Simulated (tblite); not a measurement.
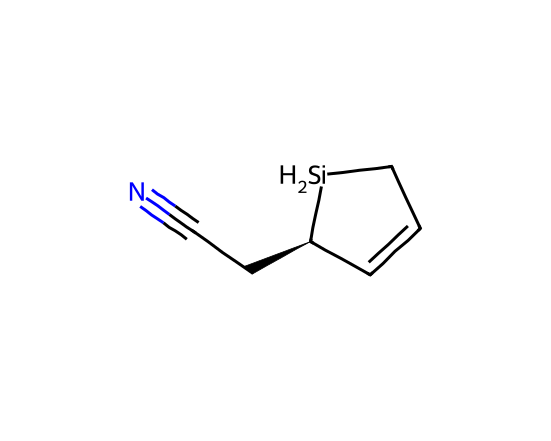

The picture comes from a calculation with tblite.

2D structure.

> Transcribe the drawing into SMILES.

N#CC[C@@H]1C=CC[SiH2]1

> Give the formula, hydrogens included.

C6H9NSi.

> An optimisation with GFN2-xTB gave a structure of which point group?

C1.

Timing: the GFN2-xTB harmonic vibrations run behind this (17 atoms in its input) took 0.64 s of wall time on one thread of Arm Neoverse V1, with a peak memory of 0.18 GiB. The host was shared with other jobs, which can slow a run.
